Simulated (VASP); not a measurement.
## Cu(111) in VASP

Wanted: what it costs to take an electron out of Cu(111), held as cut.

Main program and level: VASP 6.6.1; PBE; plane waves and PAW (Cu).

## 1. Starting point

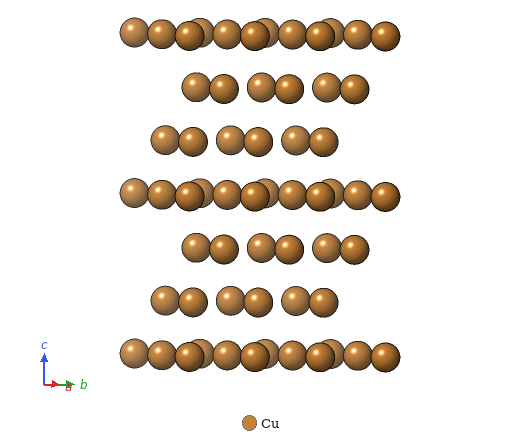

The cell as given, from the side, with the c axis up (copper orange). 2×3×1 cells are drawn. Some periodic images of atoms are drawn too.

The cell holds 7 atoms: 7 Cu. Cell: a = 2.553 Å, b = 2.553 Å, c = 30.505 Å, α = 90.0°, β = 90.0°, γ = 60.0°. Vacuum lies along c.

Coordinates:

```cif
data_structure
_symmetry_space_group_name_H-M 'P 1'
_symmetry_Int_Tables_number 1
_cell_length_a 2.5527
_cell_length_b 2.5527
_cell_length_c 30.5054
_cell_angle_alpha 90.000
_cell_angle_beta 90.000
_cell_angle_gamma 60.000
_cell_volume 172.14
loop_
_atom_site_label
_atom_site_type_symbol
_atom_site_fract_x
_atom_site_fract_y
_atom_site_fract_z
_atom_site_occupancy
Cu1 Cu 0.00000 0.00000 0.29503 1
Cu2 Cu 0.33333 0.33333 0.36335 1
Cu3 Cu 0.66667 0.66667 0.43168 1
Cu4 Cu 0.00000 0.00000 0.50000 1
Cu5 Cu 0.33333 0.33333 0.56832 1
Cu6 Cu 0.66667 0.66667 0.63665 1
Cu7 Cu 0.00000 0.00000 0.70497 1
```

## 2. Potential and states of the slab

A static run writes the electrostatic potential without exchange and correlation (LVHAR), which is flat in the vacuum and gives the level to count from. The dipole correction cancels the field that unlike faces would set up across the vacuum.

Input file INCAR:

```
SYSTEM = Cu
PREC = Normal
ENCUT = 300
EDIFF = 1E-06
NELM = 120
ISMEAR = -1
SIGMA = 0.1
LREAL = .FALSE.
ALGO = Fast
GGA = PE
NBANDS = 58
LASPH = .TRUE.
LORBIT = 11
LWAVE = .FALSE.
LCHARG = .TRUE.
IDIPOL = 3
LDIPOL = .TRUE.
DIPOL = 0.5 0.5 0.5
LVHAR = .TRUE.
LVACPOTAV = .TRUE.
LELF = .TRUE.
NEDOS = 1500
```

Input file POSCAR:

```
Cu
1.0
    2.5526554801      0.0000000000      0.0000000000
    1.2763277400      2.2106644929      0.0000000000
    0.0000000000      0.0000000000     30.5054068306
Cu
7
Direct
    0.0000000000      0.0000000000      0.2950296664
    0.3333333333      0.3333333333      0.3633531109
    0.6666666667      0.6666666667      0.4316765555
    0.0000000000      0.0000000000      0.5000000000
    0.3333333333      0.3333333333      0.5683234445
    0.6666666667      0.6666666667      0.6366468891
    0.0000000000      0.0000000000      0.7049703336
```

Input file KPOINTS:

```
Automatic mesh
0
Gamma
18 18 1
0 0 0
```

Input file KPOINTS_OPT:

```
Line mode
14
Line-mode
Reciprocal
  0.00000000   0.00000000   0.00000000 GAMMA
  0.00000000  -0.50000000   0.00000000 M

  0.00000000  -0.50000000   0.00000000 M
  0.33333333  -0.33333333   0.00000000 K

  0.33333333  -0.33333333   0.00000000 K
  0.00000000   0.00000000   0.00000000 GAMMA
```

The projector-augmented-wave data sets are Cu (PBE family, release 64).

Run with:

```sh
$ mpirun -np 2 vasp_std
```

The log of the run:

```text
[banner, memory and clock lines left out]
running    2 mpi-ranks, on    1 nodes
 distrk:  each k-point on    2 cores,    1 groups
 distr:  one band on    1 cores,    2 groups

 POSCAR found type information on POSCAR Cu
 POSCAR found :  1 types and       7 ions
 LDA part: xc-table for (Slater+PW92), standard interpolation
 POSCAR, INCAR and KPOINTS ok, starting setup
 FFT: planning ... GRIDC
 FFT: planning ... GRID_SOFT
 FFT: planning ... GRID
 WAVECAR not read
 entering main loop
       N       E                     dE             d eps       ncg     rms          rms(c)
DAV:   1     0.604876487506E+03    0.60488E+03   -0.23753E+04  4300   0.126E+03
DAV:   2     0.399205324040E+02   -0.56496E+03   -0.53348E+03  4312   0.310E+02
DAV:   3    -0.287342215085E+02   -0.68655E+02   -0.62878E+02  4676   0.145E+02
DAV:   4    -0.311789738786E+02   -0.24448E+01   -0.24347E+01  4908   0.378E+01
DAV:   5    -0.312218692425E+02   -0.42895E-01   -0.42889E-01  4974   0.423E+00    0.200E+01
RMM:   6    -0.278355865501E+02    0.33863E+01   -0.49712E+01  4871   0.670E+01    0.116E+01
RMM:   7    -0.252874595713E+02    0.25481E+01   -0.99194E+00  4844   0.319E+01    0.220E+00
RMM:   8    -0.253751381433E+02   -0.87679E-01   -0.29495E-01  5089   0.387E+00    0.238E+00
RMM:   9    -0.252253972020E+02    0.14974E+00   -0.14254E-01  5114   0.307E+00    0.435E-01
RMM:  10    -0.252172441227E+02    0.81531E-02   -0.44050E-02  5080   0.138E+00    0.473E-01
RMM:  11    -0.252152789868E+02    0.19651E-02   -0.14448E-02  5121   0.922E-01    0.175E-01
RMM:  12    -0.252143447507E+02    0.93424E-03   -0.43890E-03  5326   0.400E-01    0.102E-01
RMM:  13    -0.252141270690E+02    0.21768E-03   -0.13722E-03  5159   0.264E-01    0.489E-02
RMM:  14    -0.252140388121E+02    0.88257E-04   -0.49841E-04  5245   0.173E-01    0.387E-02
RMM:  15    -0.252140272945E+02    0.11518E-04   -0.19675E-04  5384   0.938E-02    0.197E-02
RMM:  16    -0.252140790171E+02   -0.51723E-04   -0.66375E-05  5359   0.546E-02    0.108E-02
RMM:  17    -0.252142550987E+02   -0.17608E-03   -0.36364E-05  5530   0.363E-02    0.682E-03
RMM:  18    -0.252143602158E+02   -0.10512E-03   -0.12859E-05  5166   0.187E-02    0.461E-03
RMM:  19    -0.252144109112E+02   -0.50695E-04   -0.39449E-06  4487   0.146E-02    0.304E-03
RMM:  20    -0.252144353326E+02   -0.24421E-04   -0.19942E-06  4103   0.100E-02    0.251E-03
RMM:  21    -0.252144393835E+02   -0.40509E-05   -0.73620E-07  3831   0.709E-03    0.163E-03
RMM:  22    -0.252144408554E+02   -0.14719E-05   -0.39336E-07  3647   0.550E-03    0.206E-03
RMM:  23    -0.252144413279E+02   -0.47248E-06   -0.27393E-07  3476   0.483E-03
|                                                                             |
|           W    W    AA    RRRRR   N    N  II  N    N   GGGG   !!!           |
|           W    W   A  A   R    R  NN   N  II  NN   N  G    G  !!!           |
|           W    W  A    A  R    R  N N  N  II  N N  N  G       !!!           |
|           W WW W  AAAAAA  RRRRR   N  N N  II  N  N N  G  GGG   !            |
|           WW  WW  A    A  R   R   N   NN  II  N   NN  G    G                |
|           W    W  A    A  R    R  N    N  II  N    N   GGGG   !!!           |
|                                                                             |
|     Did not find any points to average over, which means that no vacuum     |
|     field-free region was found. Please increase the size of  your cell     |
|     in the dimension of the dipole correction to obtain accurate            |
|     workfunction values.                                                    |
|                                                                             |

   1 F= -.25214441E+02 E0= -.25174976E+02  d E =-.789305E-01
 Start KPOINTS_OPT (optional k-point list driver)
k-point batch [1-37\42]
       N       E                     dE             ncg
DAV:   1     0.180766033410E+05   -0.57677E+05     4340
DAV:   2    -0.200820349621E+04   -0.20085E+05     4308
DAV:   3    -0.452756039886E+04   -0.25194E+04     4744
DAV:   4    -0.462093644033E+04   -0.93376E+02     4874
DAV:   5    -0.462245956031E+04   -0.15231E+01     4918
DAV:   6    -0.462252251470E+04   -0.62954E-01     5226
DAV:   7    -0.462252601598E+04   -0.35013E-02     5182
DAV:   8    -0.462252622929E+04   -0.21331E-03     4784
DAV:   9    -0.462252624169E+04   -0.12394E-04     3950
DAV:  10    -0.462252624249E+04   -0.80903E-06     2850
k-point batch [38-42\42]
       N       E                     dE             ncg
DAV:   1     0.773298021137E+05    0.12582E+04      580
DAV:   2     0.747828507161E+05   -0.25470E+04      588
DAV:   3     0.744633071161E+05   -0.31954E+03      618
DAV:   4     0.744513949442E+05   -0.11912E+02      620
DAV:   5     0.744511916314E+05   -0.20331E+00      654
DAV:   6     0.744511830919E+05   -0.85394E-02      708
DAV:   7     0.744511826522E+05   -0.43972E-03      660
DAV:   8     0.744511826235E+05   -0.28761E-04      590
DAV:   9     0.744511826216E+05   -0.19001E-05      506
DAV:  10     0.744511826214E+05   -0.13092E-06      366
```

It took 3.3 min on 2 MPI ranks of AMD EPYC 7R43, shared host; peak memory 0.36 GiB; 6.6 min of CPU time.

Lines that name or quote the potential files are left out of all logs, and their timing lines are given in words.

From OUTCAR (step 2):

```text
ion  position               nearest neighbor table
   1  0.000  0.000  0.295-   2 2.55   2 2.55   2 2.55
   2  0.333  0.333  0.363-   1 2.55   1 2.55   1 2.55   3 2.55   3 2.55   3 2.55
   3  0.667  0.667  0.432-   4 2.55   4 2.55   4 2.55   2 2.55   2 2.55   2 2.55
   4  0.000  0.000  0.500-   3 2.55   5 2.55   3 2.55   5 2.55   3 2.55   5 2.55
   5  0.333  0.333  0.568-   4 2.55   4 2.55   4 2.55   6 2.55   6 2.55   6 2.55
   6  0.667  0.667  0.637-   7 2.55   7 2.55   7 2.55   5 2.55   5 2.55   5 2.55
   7  0.000  0.000  0.705-   6 2.55   6 2.55   6 2.55

  LATTYP: Found a hexagonal cell.
 ALAT       =     2.5526554801
 C/A-ratio  =    11.9504598519

 Subroutine GETGRP returns: Found 12 space group operations
 (whereof 12 operations were pure point group operations)

The static configuration has the point symmetry D_3d.

 Found     37 irreducible k-points:

   k-points           NKPTS =     37   k-points in BZ     NKDIM =     37   number of bands    NBANDS=     58

   dimension x,y,z NGX =    12 NGY =   12 NGZ =  140
   dimension x,y,z NGXF=    24 NGYF=   24 NGZF=  280

   ENCUT  =  300.0 eV  22.05 Ry    4.70 a.u.   3.61  3.61 43.08*2*pi/ulx,y,z

   NELECT =      77.0000    total number of electrons

 k-points in reciprocal lattice and weights: Automatic mesh
   0.00000000  0.00000000  0.00000000       0.003
   0.05555556 -0.00000000  0.00000000       0.019
   0.11111111 -0.00000000  0.00000000       0.019
   0.16666667  0.00000000  0.00000000       0.019
   0.22222222  0.00000000  0.00000000       0.019
   0.27777778  0.00000000  0.00000000       0.019
   0.33333333  0.00000000  0.00000000       0.019
   0.38888889  0.00000000  0.00000000       0.019
   0.44444444  0.00000000  0.00000000       0.019
[...]
-0.38888889  0.27777778  0.00000000       0.037
  -0.33333333  0.33333333  0.00000000       0.006

 dipolmoment           0.000000      0.000000      0.000000 electrons x Angstroem

 average (electrostatic) potential at core
       1 -69.8411       2 -70.1053       3 -70.1112       4 -70.1266       5 -70.1112
       6 -70.1053       7 -69.8411

 E-fermi :   1.1958

 k-point     1 :       0.0000    0.0000    0.0000
  band No.  band energies     occupation
    ...
     39      -0.4685      2.00000
     40      -0.4330      2.00000
     41      -0.4330      2.00000
     42       0.4249      1.99910
     43       0.7830      1.96827
     44       5.3113      0.00000
     45       5.6370      0.00000
     46       5.9385      0.00000
     47       6.7343      0.00000
     48       7.0851      0.00000
    ...

 k-point     2 :       0.0556   -0.0000    0.0000
  band No.  band energies     occupation
    ...
     39      -0.4679      2.00000
     40      -0.4316      2.00000
     41      -0.3120      2.00000
     42       0.6686      1.98978
     43       1.0736      1.54464
     44       5.3810      0.00000
     45       5.7273      0.00000
     46       6.0196      0.00000
     47       6.8215      0.00000
     48       7.1706      0.00000
    ...

 k-point     3 :       0.1111   -0.0000    0.0000
  band No.  band energies     occupation
    ...
     38      -0.4667      2.00000
     39      -0.4576      2.00000
     40      -0.4274      2.00000
     41       0.1167      1.99996
     42       1.1820      1.06867
     43       1.7215      0.01036
     44       5.5856      0.00000
     45       5.9979      0.00000
     46       6.2699      0.00000
     47       7.0869      0.00000
    ...

  Total       -1.2534824     -1.2534824     -0.7906111      0.0000000      0.0000000     -0.0000000
  in kB      -11.6664029    -11.6664029     -7.3583702      0.0000000      0.0000000     -0.0000000
  external PRESSURE =     -10.2303920 kB  Pullay stress =       0.0000000 kB

  energy-cutoff  :      300.00
  volume of cell :      172.14
      direct lattice vectors                 reciprocal lattice vectors
     2.552655480  0.000000000  0.000000000     0.391748909 -0.226176338  0.000000000
     1.276327740  2.210664493  0.000000000     0.000000000  0.452352676  0.000000000
     0.000000000  0.000000000 30.505406831     0.000000000  0.000000000  0.032781074

 POSITION                                       TOTAL-FORCE (eV/Angst)
 -----------------------------------------------------------------------------------
      0.00000      0.00000      9.00000         0.000000      0.000000     -0.037247
      1.27633      0.73689     11.08423         0.000000      0.000000     -0.037421
      2.55266      1.47378     13.16847         0.000000      0.000000     -0.026884
      0.00000      0.00000     15.25270         0.000000      0.000000      0.000000
      1.27633      0.73689     17.33694        -0.000000     -0.000000      0.026884
      2.55266      1.47378     19.42117        -0.000000     -0.000000      0.037421
      0.00000      0.00000     21.50541        -0.000000     -0.000000      0.037247
 -----------------------------------------------------------------------------------
    total drift:                                0.000000      0.000000      0.000000

  FREE ENERGIE OF THE ION-ELECTRON SYSTEM (eV)
  ---------------------------------------------------
  free  energy   TOTEN  =       -25.2144413279 eV

  energy  without entropy=      -25.1355107900  energy(sigma->0) =      -25.17497606

 vacuum level on the upper side and lower side of the slab         5.969         5.969

 total charge
# of ion       s       p       d       tot
------------------------------------------
    1        0.452   0.294   9.187   9.933
    2        0.446   0.378   9.181  10.005
    3        0.448   0.386   9.175  10.009
    4        0.449   0.384   9.175  10.008
    5        0.448   0.386   9.175  10.009
    6        0.446   0.378   9.181  10.005
    7        0.452   0.294   9.187   9.933
--------------------------------------------------
tot          3.143   2.500  64.259  69.902

[... 3 further parts left out ...]
```

This run has no spin polarisation. Its electron count is odd, so without a moment it is a metal by construction.

Numbers from this step:

* electronic cycles: 23
* electrons: 77
* free energy (TOTEN): -25.21 eV
* energy at zero smearing: -25.17 eV
* Fermi energy: 1.196 eV
* metallic: yes
* DOS at the Fermi level: 2.453 states/eV/cell
* dipole moment: 0, 0, 0 e·Å
* vacuum levels: 5.985, 5.985 eV
* work functions of the upper and lower face: 4.789, 4.789 eV

Electronic bands along the path, in eV, zero at the Fermi level; # counts the bands kept:

```csv
point,#35,#36,#37,#38,#39,#40,#41,#42
Γ,-2.00,-1.82,-1.82,-1.66,-1.66,-1.63,-1.63,-0.77
M,-1.36,-0.59,0.08,0.64,1.01,1.26,1.48,1.53
K,-1.69,3.32,3.34,3.34,3.48,3.73,3.73,4.39
Γ,-2.00,-1.82,-1.82,-1.66,-1.66,-1.63,-1.63,-0.77
```

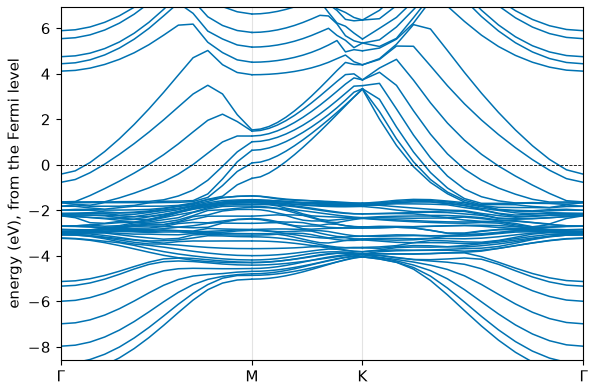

Electronic bands along the path.

The density of states has structure finer than the step of the table below, so its rows give means over 2 eV, whole bins alone (the curve runs from -10.6 to 7.91 eV). Peaks (eV: height): total -2.9: 27.5, -1.8: 29.8; Cu s -4.8: 0.879, 1.0: 0.301, 5.6: 0.530; Cu p -3.1: 0.694, 1.0: 0.728, 2.1: 0.702, 6.8: 0.662; Cu d -1.8: 28.9.

Means over bins of 0.081 eV. Table of density of states by energy, zero at the Fermi level; means over each step; values in states/eV/cell:

```csv
energy (eV),total,Cu s,Cu p,Cu d
-8,0.580,0.293,0.0406,0.0102
-6,1.84,0.573,0.192,0.465
-4,13.8,0.427,0.512,11.3
-2,21.2,0.153,0.333,19.8
0,2.29,0.235,0.428,1.08
2,1.85,0.167,0.569,0.493
4,1.78,0.262,0.430,0.394
6,2.95,0.424,0.533,0.451
```

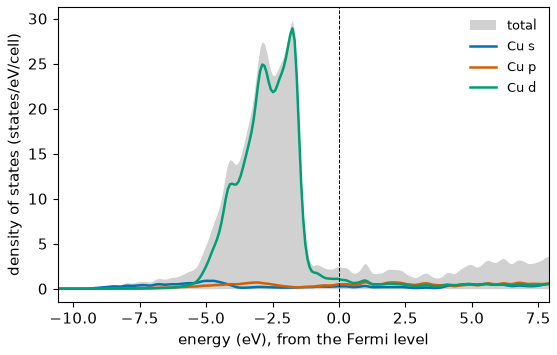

Density of states against energy.

The planar average of the electrostatic potential oscillates, so the rows of the table below give means over windows of 2.07 Å about each position, cut where the curve ends. Its maxima inside the range that stand out by 2 % of the span (Å: eV): 10.0: 0.380, 12.1: 0.334, 14.2: 0.284, 16.3: 0.284, 18.4: 0.334, 20.5: 0.380. Its minima: 9.0: -15.0, 11.1: -15.2, 13.2: -15.2, 15.3: -15.2, 17.3: -15.2, 19.4: -15.2, 21.5: -15.0.

Zero at the Fermi level. Planar average of the electrostatic potential against height; means over each step:

```csv
height (Å),planar average of the electrostatic potential (eV)
1.03,4.79
3.10,4.79
5.17,4.78
7.24,3.51
9.31,-7.54
11.38,-7.70
13.45,-7.68
15.52,-7.70
17.59,-7.68
19.66,-7.70
21.73,-7.08
23.80,4.48
25.87,4.79
27.94,4.79
30.01,4.79
```

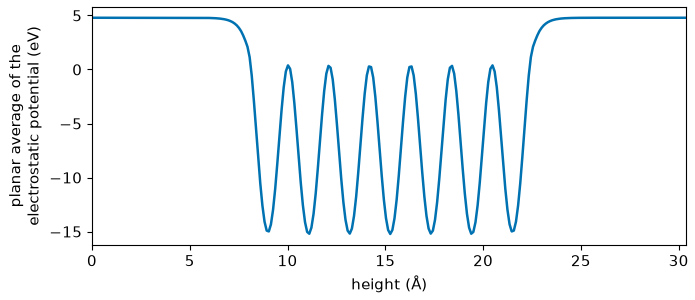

Planar average of the electrostatic potential, plotted against height.

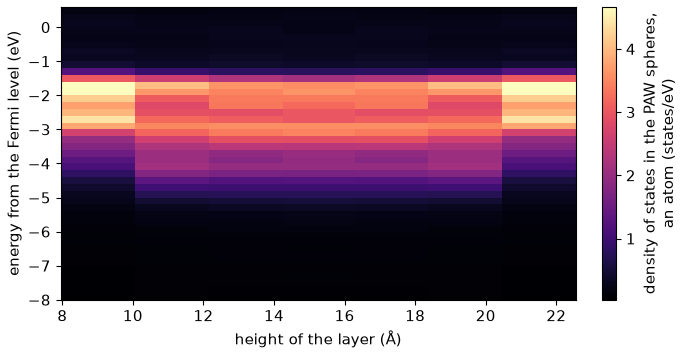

Density of states in the PAW spheres, an atom over height of the layer and energy from the Fermi level.

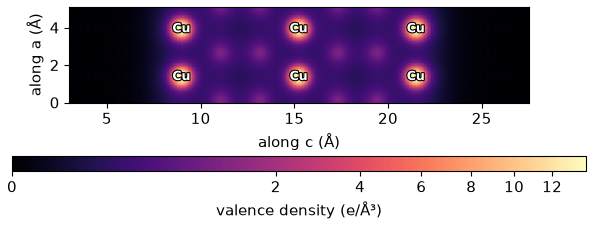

Valence density in the ca plane at fractional y = 0.000, with atoms of Cu within 0.2 Å of it. It is the smooth field of the valence electrons, not physical close to the nuclei. The map starts off the cell's origin, so that atoms lie inside it. The colour scale is stretched toward low values. The far vacuum is left out of the map.

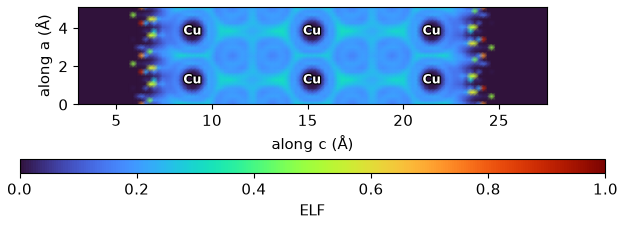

ELF in the ca plane at fractional y = 0.000, with atoms of Cu within 0.2 Å of it. It is the smooth field of the valence electrons, not physical close to the nuclei. The map starts off the cell's origin, so that atoms lie inside it. The far vacuum is left out of the map.

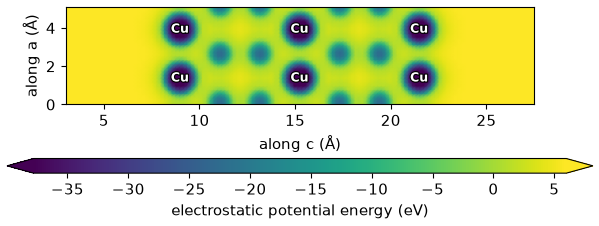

Electrostatic potential energy in the ca plane at fractional y = 0.000, with atoms of Cu within 0.2 Å of it. With pseudopotentials it is smooth inside the atoms' cores, unlike the true potential. The map starts off the cell's origin, so that atoms lie inside it. The far vacuum is left out of the map.

The map of layer states is cut here 0.5 eV above the Fermi level, so it leaves out the states above that.

The vacuum level lies 4.79 eV above the Fermi level at the upper face; both faces agree, as the slab has next to no dipole.

The program found no field-free point at its default tolerance, and its printed vacuum level lies off the flat part of the planar average, by -0.02 eV at the upper face; the levels here are read from the flat part.

On this mesh the fine structure of the density of states is sampling noise, and high empty states may be cut by the number of bands.

## 3. Putting the energies together

This step: slab, PBE; plane waves and PAW (VASP 6.6.1).

Derived from the runs above.

(Continued in part 2 of 2.)

[Lines on the potential files, build, host, timing and source positions are cut from VASP's logs without a mark.]

[Logs are printed without paths, hosts, clocks, repeated set-up lines and the standing remarks that a program may print on its own settings, such as how far it seeks lower states.]

[Hosts, paths, dates, database ids (printed as entryN), source tags and the programs' standing remarks are cut or masked in the printed files.]

[Runs that stopped without an error message from VASP are left out.]

[In band tables of VASP the shares of atoms and orbitals are scaled to a sum of 1 inside the atoms' spheres.]
